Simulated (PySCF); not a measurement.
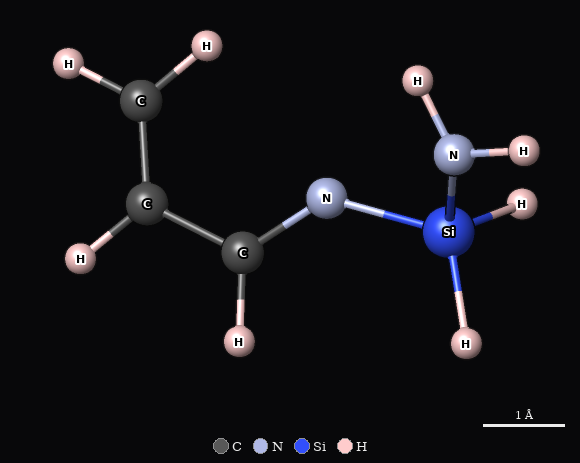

This is the input geometry for a relaxation of C$_{3}$H$_{8}$N$_{2}$Si. The picture is a ball-and-stick view, seen at a tilt.

The start comes from GFN2-xTB. Its atoms were then displaced at random by about 0.01 Å.

These are results of PBE0-D3(BJ)/def2-SVP geometry optimisation, gas phase in PySCF, not measurements.

```xyz
14

C    -2.4232    0.8577   -0.3112
C    -2.2216   -0.0756    0.5790
C    -0.9150   -0.6469    0.7996
N     0.1604   -0.2376    0.1970
Si    1.7738   -0.7310    0.2085
N     2.5906    0.7532    0.5863
H    -3.4125    1.3001   -0.4771
H    -1.6170    1.2701   -0.9175
H    -3.0189   -0.4645    1.2087
H    -0.8689   -1.4561    1.5625
H     2.2166   -1.6829    1.2451
H     1.9721   -1.2788   -1.1227
H     2.1766    1.6110    0.2092
H     3.5800    0.7663    0.5048
```

### Where does the relaxation end?

After 15 geometry steps the energy has fallen by 24.9 kJ/mol. The largest move after the best rigid fit is that of H13, 0.70 Å. Largest moves by element: H 0.70 Å, C 0.19 Å, N 0.19 Å, Si 0.11 Å. Some distances before and after: N4–Si5 1.687 → 1.744 Å, Si5–H12 1.453 → 1.498 Å, C2–C3 1.443 → 1.476 Å, C1–C2 1.305 → 1.337 Å. Among the angles between lasting bonds that change: C3–N4–Si5 134.1° → 126.5°, N4–Si5–N6 101.6° → 108.4°, N4–Si5–H11 118.7° → 113.7°. Among other motions, groups turn about Si5–N6 by about 35°.

History of the run:

```json
{"step": "0", "E − E(0), kJ/mol": "0.00"}
{"step": "1", "E − E(0), kJ/mol": "-21.85"}
{"step": "2", "E − E(0), kJ/mol": "-18.92"}
{"step": "3", "E − E(0), kJ/mol": "-22.82"}
{"step": "4", "E − E(0), kJ/mol": "-22.99"}
{"step": "5", "E − E(0), kJ/mol": "-23.42"}
{"step": "6", "E − E(0), kJ/mol": "-23.65"}
{"step": "7", "E − E(0), kJ/mol": "-23.83"}
{"step": "8", "E − E(0), kJ/mol": "-24.12"}
{"step": "9", "E − E(0), kJ/mol": "-24.30"}
{"step": "10", "E − E(0), kJ/mol": "-24.55"}
{"step": "11", "E − E(0), kJ/mol": "-24.74"}
{"step": "12", "E − E(0), kJ/mol": "-24.81"}
{"step": "13", "E − E(0), kJ/mol": "-24.84"}
{"step": "14", "E − E(0), kJ/mol": "-24.86"}
{"step": "15", "E − E(0), kJ/mol": "-24.87"}
```

Final geometry:

```xyz
14

C    -2.6126    0.8479   -0.2787
C    -2.2645   -0.1028    0.5951
C    -0.8767   -0.5837    0.7367
N     0.0933   -0.1258    0.0595
Si    1.7600   -0.6301    0.1625
N     2.7264    0.7527    0.5050
H    -3.6440    1.1956   -0.3721
H    -1.8475    1.2949   -0.9208
H    -3.0133   -0.5654    1.2465
H    -0.7465   -1.3875    1.4954
H     2.0273   -1.6070    1.2716
H     2.0408   -1.2971   -1.1493
H     2.7824    1.5321   -0.1395
H     3.5677    0.6610    1.0602
```

After the run, drawn alike:

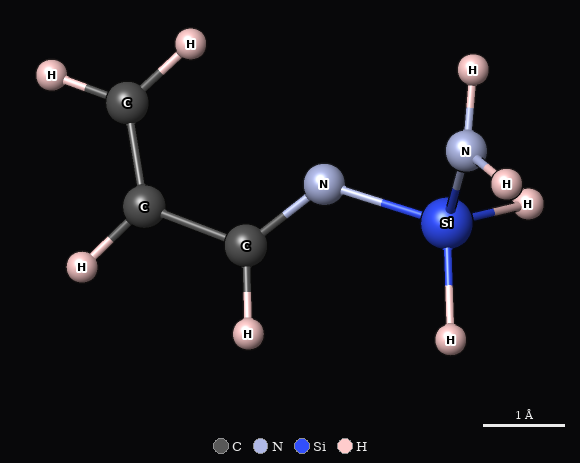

Time and hardware: the PBE0-D3(BJ)/def2-SVP geometry optimisation behind this (14 atoms in its input) took 91 s on one thread of Arm Neoverse V1, with a peak memory of 0.53 GiB. The host was shared with other jobs.
